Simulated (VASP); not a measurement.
## How precision settings and plane-wave cutoff change a VASP run on Selenium

Aim: find what the precision settings and plane-wave cutoff change for Selenium, and what they cost. The series runs use PBE. The precision settings tried: PREC = Low; PREC = Medium; PREC = Normal; PREC = Single; PREC = Accurate; LREAL = Auto; ADDGRID = .TRUE.; LASPH = .TRUE.. The plane-wave cutoff tried: ENCUT = 130; ENCUT = 160; ENCUT = 190; ENCUT = 210; ENCUT = 240; ENCUT = 280; ENCUT = 340; ENCUT = 420. The start is a cell from a database of measured crystal structures.

Main program and level: VASP 6.6.1; PBE; plane waves and PAW (Se).

## 1. Set-up

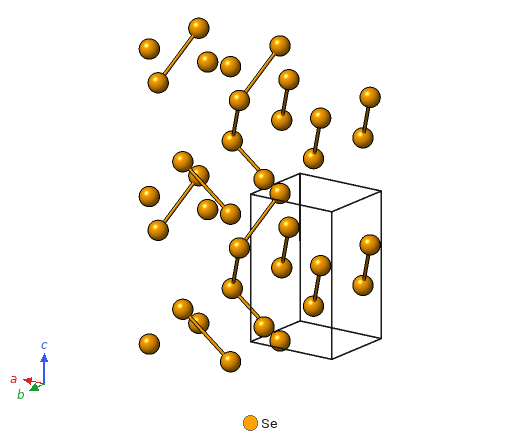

The starting structure, seen from a free direction (selenium orange). 2×2×2 cells are drawn. Bonds to atoms that aren't drawn are left out. Some periodic images of atoms are drawn too.

## 2. Precision settings: PREC = Low

PREC sets the FFT grids, and LREAL, ADDGRID and LASPH trade speed for accuracy. PBE, the usual starting point, adds the gradient of the density.

Contents of INCAR:

```
SYSTEM = Se
PREC = Low
ENCUT = 400
EDIFF = 1E-06
NELM = 100
ISMEAR = -1
SIGMA = 0.05
LREAL = .FALSE.
ALGO = Normal
GGA = PE
NBANDS = 15
LORBIT = 11
LWAVE = .FALSE.
LCHARG = .FALSE.
KPAR = 4
ISIF = 2
```

Contents of POSCAR:

```
Se
1.0
    4.3662000000      0.0000000000      0.0000000000
   -2.1831000000      3.7812401180      0.0000000000
    0.0000000000      0.0000000000      4.9536000000
Se
3
Direct
    0.2254000000      0.0000000000      0.3333333333
    0.0000000000      0.2254000000      0.6666666667
    0.7746000000      0.7746000000      0.0000000000
```

Contents of KPOINTS:

```
Automatic mesh
0
Gamma
6 6 5
0 0 0
```

Potentials, in the order of the species: Se (PBE family, release 64).

Launch:

```sh
mpirun -np 4 vasp_std
```

Log:

```text
[banner, memory and clock lines left out]
running    4 mpi-ranks, on    1 nodes
 distrk:  each k-point on    1 cores,    4 groups
 distr:  one band on    1 cores,    1 groups

 POSCAR found type information on POSCAR Se
 POSCAR found :  1 types and       3 ions
 LDA part: xc-table for (Slater+PW92), standard interpolation
 POSCAR, INCAR and KPOINTS ok, starting setup
 FFT: planning ... GRIDC
 FFT: planning ... GRID_SOFT
 FFT: planning ... GRID
 WAVECAR not read
 entering main loop
       N       E                     dE             d eps       ncg     rms          rms(c)
DAV:   1     0.733669917236E+02    0.73367E+02   -0.61704E+03   810   0.803E+02
DAV:   2    -0.599333595509E+01   -0.79360E+02   -0.76055E+02  1113   0.149E+02
DAV:   3    -0.105171360389E+02   -0.45238E+01   -0.45089E+01   943   0.411E+01
DAV:   4    -0.105477091324E+02   -0.30573E-01   -0.30568E-01  1097   0.407E+00
DAV:   5    -0.105479455169E+02   -0.23638E-03   -0.23638E-03   992   0.344E-01    0.704E+00
DAV:   6    -0.104776380214E+02    0.70307E-01   -0.40565E-02   985   0.130E+00    0.433E+00
DAV:   7    -0.104544980875E+02    0.23140E-01   -0.79453E-02   971   0.180E+00    0.209E-01
DAV:   8    -0.104538188837E+02    0.67920E-03   -0.92545E-03   936   0.614E-01    0.112E-01
DAV:   9    -0.104539462215E+02   -0.12734E-03   -0.33540E-04  1139   0.120E-01    0.333E-02
DAV:  10    -0.104539878693E+02   -0.41648E-04   -0.51600E-05   971   0.497E-02    0.748E-03
DAV:  11    -0.104539916359E+02   -0.37666E-05   -0.81201E-06  1111   0.176E-02    0.393E-03
DAV:  12    -0.104539914979E+02    0.13804E-06   -0.16291E-06   783   0.858E-03
   1 F= -.10453991E+02 E0= -.10453991E+02  d E =-.236939E-06
```

It took 4.6 s on 4 MPI ranks of Intel Xeon Platinum 8375C at 2.90GHz (Ice Lake), shared host; peak memory 0.45 GiB.

The logs omit lines about the potential files and the build; timing stands in the text.

OUTCAR, selected parts (step 2):

```text
ion  position               nearest neighbor table
   1  0.225  0.000  0.333-   3 2.37   2 2.37
   2  0.000  0.225  0.667-   3 2.37   1 2.37
   3  0.775  0.775  0.000-   2 2.37   1 2.37

  LATTYP: Found a hexagonal cell.
 ALAT       =     4.3662000000
 C/A-ratio  =     1.1345334616

 Subroutine GETGRP returns: Found  6 space group operations
 (whereof  2 operations were pure point group operations)

The static configuration has the point symmetry C_2 .
 The point group associated with its full space group is D_3 .

 Found     27 irreducible k-points:

   k-points           NKPTS =     27   k-points in BZ     NKDIM =     27   number of bands    NBANDS=     15

   dimension x,y,z NGX =    24 NGY =   24 NGZ =   24
   dimension x,y,z NGXF=    24 NGYF=   24 NGZF=   28

   ENCUT  =  400.0 eV  29.40 Ry    5.42 a.u.   7.12  7.12  8.08*2*pi/ulx,y,z

   NELECT =      18.0000    total number of electrons

 k-points in reciprocal lattice and weights: Automatic mesh
   0.00000000  0.00000000  0.00000000       0.006
   0.16666667  0.00000000  0.00000000       0.033
   0.33333333  0.00000000  0.00000000       0.033
   0.50000000  0.00000000  0.00000000       0.017
   0.16666667  0.16666667  0.00000000       0.033
   0.33333333  0.16666667  0.00000000       0.067
   0.33333333  0.33333333  0.00000000       0.011
   0.00000000  0.00000000  0.20000000       0.011
   0.16666667  0.00000000  0.20000000       0.033
[...]
-0.16666667  0.50000000  0.40000000       0.067
   0.33333333  0.33333333  0.40000000       0.022

 average (electrostatic) potential at core
       1 -56.1605       2 -56.1605       3 -56.1606

 E-fermi :   3.2689

 k-point     1 :       0.0000    0.0000    0.0000
  band No.  band energies     occupation
    ...
      5      -1.1629      2.00000
      6      -1.0857      2.00000
      7       0.6315      2.00000
      8       0.6315      2.00000
      9       2.2708      2.00000
     10       4.5511      0.00000
     11       4.5511      0.00000
     12       4.8341      0.00000
     13       8.8435      0.00000
     14       9.1616      0.00000
    ...

 k-point     2 :       0.1667    0.0000    0.0000
  band No.  band energies     occupation
    ...
      5      -1.4776      2.00000
      6      -0.8971      2.00000
      7       0.6690      2.00000
      8       1.0173      2.00000
      9       2.0682      2.00000
     10       4.4670      0.00000
     11       4.5637      0.00000
     12       5.1046      0.00000
     13       8.7694      0.00000
     14       8.9794      0.00000
    ...

 k-point     3 :       0.3333    0.0000    0.0000
  band No.  band energies     occupation
    ...
      5      -1.8750      2.00000
      6      -0.9235      2.00000
      7       0.3660      2.00000
      8       0.9410      2.00000
      9       1.7652      2.00000
     10       4.5939      0.00000
     11       4.8443      0.00000
     12       6.0163      0.00000
     13       8.2764      0.00000
     14       9.3655      0.00000
    ...

  Total        1.1558452      1.1558452      2.1006564     -0.0000000      0.0000000     -0.0000000
  in kB       22.6439109     22.6439109     41.1535016     -0.0000000      0.0000000     -0.0000000
  external PRESSURE =      28.8137745 kB  Pullay stress =       0.0000000 kB

  energy-cutoff  :      400.00
  volume of cell :       81.78
      direct lattice vectors                 reciprocal lattice vectors
     4.366200000  0.000000000  0.000000000     0.229032110  0.132231751  0.000000000
    -2.183100000  3.781240118  0.000000000     0.000000000  0.264463501  0.000000000
     0.000000000  0.000000000  4.953600000     0.000000000  0.000000000  0.201873385

 POSITION                                       TOTAL-FORCE (eV/Angst)
 -----------------------------------------------------------------------------------
      0.98414      0.00000      1.65120         0.435726     -0.000000      0.000000
     -0.49207      0.85229      3.30240        -0.217863      0.377350     -0.000000
      1.69103      2.92895      0.00000        -0.217863     -0.377350     -0.000000
 -----------------------------------------------------------------------------------
    total drift:                                0.000146      0.000246      0.000002

  FREE ENERGIE OF THE ION-ELECTRON SYSTEM (eV)
  ---------------------------------------------------
  free  energy   TOTEN  =       -10.4539914979 eV

  energy  without entropy=      -10.4539912609  energy(sigma->0) =      -10.45399138

 total charge
# of ion       s       p       d       tot
------------------------------------------
    1        1.513   2.183   0.058   3.753
    2        1.513   2.183   0.058   3.753
    3        1.513   2.183   0.058   3.753
--------------------------------------------------
tot          4.538   6.548   0.174  11.260

[... 3 further parts left out ...]
```

The gap is read on the k-mesh alone, so it is an upper bound where the band edges lie off the mesh. Spin-orbit coupling is off here; it would split degenerate levels.

This step gave:

```
SCF cycles                     : 12
electrons                      : 18
bands                          : 15
irreducible k-points           : 27
symmetry operations            : 6
free energy (TOTEN)            : -10.45 eV
Fermi energy                   : 3.269 eV
pressure                       : 2.881 GPa
metallic                       : no
valence top at k               : -0.1667, 0.5, 0.4
conduction bottom at k         : 0, 0, 0.4
least direct gap at k          : 0.3333, 0.3333, 0.4
gap on the k-mesh              : 1.297 eV
least direct gap on the k-mesh : 1.495 eV
```

The series starts at -3.4847 eV an atom and 2.88 GPa, after 12 cycles in 4.6 s.

## 3. Precision settings: PREC = Medium

Changes to INCAR since step 2:

```diff
@@ -1,3 +1,3 @@
 SYSTEM = Se
-PREC = Low
+PREC = Medium
 ENCUT = 400
```

POSCAR is that of step 2.

KPOINTS is that of step 2.

Launch:

```sh
mpirun -np 4 vasp_std
```

Log:

```text
[... set-up lines as in an earlier step ...]
 entering main loop
       N       E                     dE             d eps       ncg     rms          rms(c)
DAV:   1     0.733670286019E+02    0.73367E+02   -0.61704E+03   810   0.803E+02
DAV:   2    -0.599327282578E+01   -0.79360E+02   -0.76055E+02  1113   0.149E+02
DAV:   3    -0.105170712010E+02   -0.45238E+01   -0.45089E+01   943   0.411E+01
DAV:   4    -0.105476443120E+02   -0.30573E-01   -0.30568E-01  1097   0.407E+00
[...]
DAV:  10    -0.104538557048E+02   -0.41504E-04   -0.51612E-05   971   0.497E-02    0.748E-03
DAV:  11    -0.104538594049E+02   -0.37000E-05   -0.81237E-06  1111   0.176E-02    0.393E-03
DAV:  12    -0.104538592343E+02    0.17058E-06   -0.16286E-06   783   0.858E-03
   1 F= -.10453859E+02 E0= -.10453859E+02  d E =-.236975E-06
```

Elapsed: 4.4 s, on 4 MPI ranks; peak memory 0.46 GiB; 14 s of CPU time.

OUTCAR, selected parts (step 3):

```text
  Total        1.1548880      1.1548880      2.1021903     -0.0000000      0.0000000      0.0000000
  in kB       22.6251591     22.6251591     41.1835513     -0.0000000      0.0000000      0.0000000
  external PRESSURE =      28.8112898 kB  Pullay stress =       0.0000000 kB

 POSITION                                       TOTAL-FORCE (eV/Angst)
 -----------------------------------------------------------------------------------
      0.98414      0.00000      1.65120         0.438967      0.000000      0.000000
     -0.49207      0.85229      3.30240        -0.219484      0.380157     -0.000000
      1.69103      2.92895      0.00000        -0.219484     -0.380157     -0.000000
 -----------------------------------------------------------------------------------
    total drift:                               -0.000003     -0.000005      0.000000

  FREE ENERGIE OF THE ION-ELECTRON SYSTEM (eV)
  ---------------------------------------------------
  free  energy   TOTEN  =       -10.4538592343 eV

  energy  without entropy=      -10.4538589973  energy(sigma->0) =      -10.45385912

[... 2 parts as in an earlier step ...]

[... 1 further part left out ...]
[key lines of the parts left out:]
E-fermi :   3.2689
```

Against the first of the series the energy moves by +0.04 meV an atom while the pressure stays within 0.01 GPa, after 12 cycles in 4.4 s.

## 4. Precision settings: PREC = Normal

Changes to INCAR since step 3:

```diff
@@ -1,3 +1,3 @@
 SYSTEM = Se
-PREC = Medium
+PREC = Normal
 ENCUT = 400
```

POSCAR is that of step 3.

KPOINTS is that of step 3.

Launch:

```sh
mpirun -np 4 vasp_std
```

Log:

```text
[... set-up lines as in an earlier step ...]
 entering main loop
       N       E                     dE             d eps       ncg     rms          rms(c)
DAV:   1     0.733671473340E+02    0.73367E+02   -0.61704E+03   810   0.803E+02
DAV:   2    -0.599308727287E+01   -0.79360E+02   -0.76055E+02  1113   0.149E+02
DAV:   3    -0.105168776081E+02   -0.45238E+01   -0.45089E+01   943   0.411E+01
DAV:   4    -0.105474506527E+02   -0.30573E-01   -0.30568E-01  1097   0.407E+00
[...]
DAV:  10    -0.104536443998E+02   -0.41479E-04   -0.51619E-05   971   0.497E-02    0.748E-03
DAV:  11    -0.104536480950E+02   -0.36952E-05   -0.81262E-06  1111   0.176E-02    0.393E-03
DAV:  12    -0.104536479232E+02    0.17180E-06   -0.16294E-06   783   0.858E-03
   1 F= -.10453648E+02 E0= -.10453648E+02  d E =-.236942E-06
```

Wall time 5.2 s (4 MPI ranks); peak memory 0.54 GiB; 17 s of CPU time.

Parts of OUTCAR (step 4):

```text
  Total        1.1571329      1.1571329      2.0979411     -0.0000000      0.0000000     -0.0000000
  in kB       22.6691379     22.6691379     41.1003062     -0.0000000      0.0000000     -0.0000000
  external PRESSURE =      28.8128607 kB  Pullay stress =       0.0000000 kB

 POSITION                                       TOTAL-FORCE (eV/Angst)
 -----------------------------------------------------------------------------------
      0.98414      0.00000      1.65120         0.437416      0.000000      0.000000
     -0.49207      0.85229      3.30240        -0.218708      0.378813     -0.000000
      1.69103      2.92895      0.00000        -0.218708     -0.378813      0.000000
 -----------------------------------------------------------------------------------
    total drift:                               -0.000001     -0.000001      0.000000

  FREE ENERGIE OF THE ION-ELECTRON SYSTEM (eV)
  ---------------------------------------------------
  free  energy   TOTEN  =       -10.4536479232 eV

  energy  without entropy=      -10.4536476863  energy(sigma->0) =      -10.45364780

[... 2 parts as in an earlier step ...]

[... 1 further part left out ...]
[key lines of the parts left out:]
E-fermi :   3.2689
```

Against the first of the series the energy moves by +0.11 meV an atom while the pressure stays within 0.01 GPa, after 12 cycles in 5.2 s.

## 5. Precision settings: PREC = Single

Changes to INCAR since step 4:

```diff
@@ -1,3 +1,3 @@
 SYSTEM = Se
-PREC = Normal
+PREC = Single
 ENCUT = 400
```

POSCAR is that of step 4.

KPOINTS is that of step 4.

Launch:

```sh
mpirun -np 4 vasp_std
```

Log:

```text
[... set-up lines as in an earlier step ...]
 entering main loop
       N       E                     dE             d eps       ncg     rms          rms(c)
DAV:   1     0.733669855428E+02    0.73367E+02   -0.61704E+03   810   0.803E+02
DAV:   2    -0.599319914092E+01   -0.79360E+02   -0.76055E+02  1113   0.149E+02
DAV:   3    -0.105169912432E+02   -0.45238E+01   -0.45089E+01   943   0.411E+01
DAV:   4    -0.105475648988E+02   -0.30574E-01   -0.30569E-01  1097   0.407E+00
[...]
DAV:  10    -0.104537954526E+02   -0.41435E-04   -0.51614E-05   971   0.497E-02    0.748E-03
DAV:  11    -0.104537991171E+02   -0.36645E-05   -0.81236E-06  1111   0.176E-02    0.393E-03
DAV:  12    -0.104537989305E+02    0.18657E-06   -0.16291E-06   783   0.858E-03
   1 F= -.10453799E+02 E0= -.10453799E+02  d E =-.236964E-06
```

Wall time 7 s (4 MPI ranks); peak memory 0.48 GiB; 25 s of CPU time.

Parts of OUTCAR (step 5):

```text
  Total        1.1581797      1.1581797      2.0997171     -0.0000000     -0.0000000      0.0000000
  in kB       22.6896464     22.6896464     41.1351003     -0.0000000     -0.0000000      0.0000000
  external PRESSURE =      28.8381310 kB  Pullay stress =       0.0000000 kB

 POSITION                                       TOTAL-FORCE (eV/Angst)
 -----------------------------------------------------------------------------------
      0.98414      0.00000      1.65120         0.437089     -0.000000      0.000000
     -0.49207      0.85229      3.30240        -0.218545      0.378530     -0.000000
      1.69103      2.92895      0.00000        -0.218545     -0.378530     -0.000000
 -----------------------------------------------------------------------------------
    total drift:                               -0.000047     -0.000079      0.000003

  FREE ENERGIE OF THE ION-ELECTRON SYSTEM (eV)
  ---------------------------------------------------
  free  energy   TOTEN  =       -10.4537989305 eV

  energy  without entropy=      -10.4537986935  energy(sigma->0) =      -10.45379881

[... 2 parts as in an earlier step ...]

[... 1 further part left out ...]
[key lines of the parts left out:]
E-fermi :   3.2689
```

Against the first of the series the energy moves by +0.06 meV an atom while the pressure stays within 0.01 GPa, after 12 cycles in 7 s.

## 6. Precision settings: PREC = Accurate

Changes to INCAR since step 5:

```diff
@@ -1,3 +1,3 @@
 SYSTEM = Se
-PREC = Single
+PREC = Accurate
 ENCUT = 400
```

POSCAR is that of step 5.

KPOINTS is that of step 5.

Launch:

```sh
mpirun -np 4 vasp_std
```

Log:

```text
[... set-up lines as in an earlier step ...]
 entering main loop
       N       E                     dE             d eps       ncg     rms          rms(c)
DAV:   1     0.733670570813E+02    0.73367E+02   -0.61704E+03   810   0.803E+02
DAV:   2    -0.599309554452E+01   -0.79360E+02   -0.76055E+02  1113   0.149E+02
DAV:   3    -0.105168833576E+02   -0.45238E+01   -0.45089E+01   943   0.411E+01
DAV:   4    -0.105474569703E+02   -0.30574E-01   -0.30569E-01  1097   0.407E+00
[...]
DAV:  10    -0.104536496735E+02   -0.41483E-04   -0.51616E-05   971   0.497E-02    0.748E-03
DAV:  11    -0.104536533710E+02   -0.36975E-05   -0.81259E-06  1111   0.176E-02    0.393E-03
DAV:  12    -0.104536531999E+02    0.17106E-06   -0.16293E-06   783   0.858E-03
   1 F= -.10453653E+02 E0= -.10453653E+02  d E =-.236943E-06
```

Run time: 8.6 s. Hardware: 4 MPI ranks; peak memory 0.62 GiB; 31 s of CPU time.

OUTCAR, selected parts (step 6):

```text
  Total        1.1572559      1.1572559      2.0994296      0.0000000     -0.0000000      0.0000000
  in kB       22.6715473     22.6715473     41.1294672      0.0000000     -0.0000000      0.0000000
  external PRESSURE =      28.8241873 kB  Pullay stress =       0.0000000 kB

 POSITION                                       TOTAL-FORCE (eV/Angst)
 -----------------------------------------------------------------------------------
      0.98414      0.00000      1.65120         0.437321      0.000000      0.000000
     -0.49207      0.85229      3.30240        -0.218661      0.378731     -0.000000
      1.69103      2.92895      0.00000        -0.218661     -0.378731     -0.000000
 -----------------------------------------------------------------------------------
    total drift:                               -0.000000     -0.000001      0.000000

  FREE ENERGIE OF THE ION-ELECTRON SYSTEM (eV)
  ---------------------------------------------------
  free  energy   TOTEN  =       -10.4536531999 eV

  energy  without entropy=      -10.4536529630  energy(sigma->0) =      -10.45365308

[... 2 parts as in an earlier step ...]

[... 1 further part left out ...]
[key lines of the parts left out:]
E-fermi :   3.2689
```

Against the first of the series the energy moves by +0.11 meV an atom while the pressure stays within 0.01 GPa, after 12 cycles in 8.6 s.

[end of part 1 of 3]

[Lines on the potential files, build, host, timing and source positions are cut from VASP's logs without a mark.]

[Logs are printed without paths, hosts, clocks, repeated set-up lines and the standing remarks that a program may print on its own settings, such as how far it seeks lower states.]

[Hosts, paths, dates, database ids (printed as entryN), source tags and the programs' standing remarks are cut or masked in the printed files.]

[A measured line is paired with the nearest computed mode of its activity, which favours agreement.]

[In band tables of VASP the shares of atoms and orbitals are scaled to a sum of 1 inside the atoms' spheres.]
